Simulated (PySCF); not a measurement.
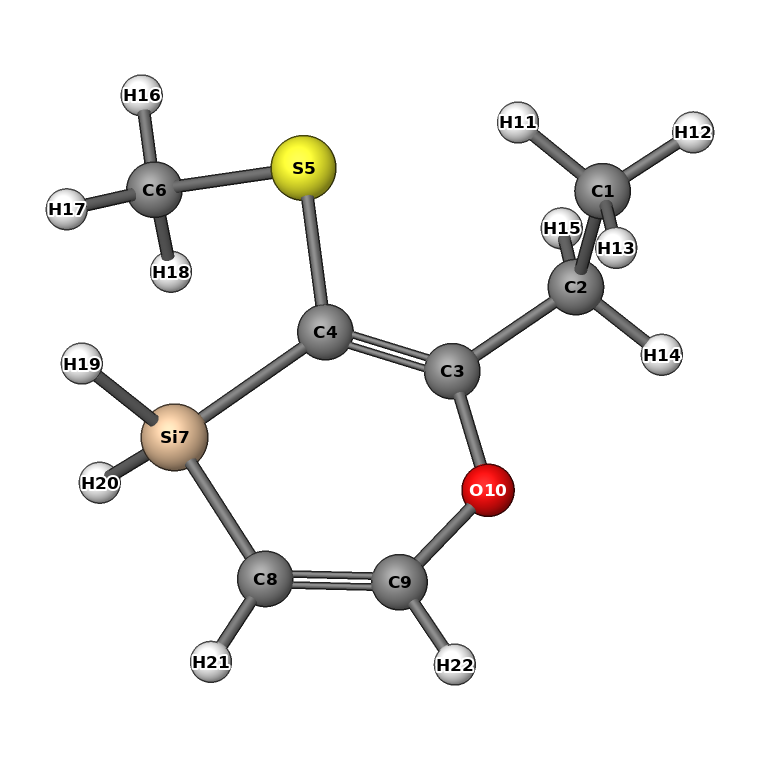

The questions are on isotropic NMR shieldings of the C atoms. The computed structure is the end point of a GFN2-xTB optimisation. No frequency run is at hand to confirm it as a minimum. Method: GIAO PBE0/pcSseg-1 NMR shielding, non-relativistic, gas phase (PySCF 2.14.0).

Give the isotropic NMR shieldings of the C atoms atom by atom.

```csv
atom,σ (ppm)
C1,172.6
C2,154.1
C3,19.0
C4,78.2
C6,166.0
C8,93.3
C9,26.3
```

The geometry is semi-empirical. Around Si such bond lengths and angles can be off by a tenth of an ångström or more and by several degrees, and values that hang on the shape move with them.

Time and hardware: the PBE0/pcSseg-1 NMR shielding run behind this (22 atoms in its input) took 49 s on one thread of Intel Xeon 6975P-C, with a peak memory of 1.1 GiB. The host was shared, so the time is rough.
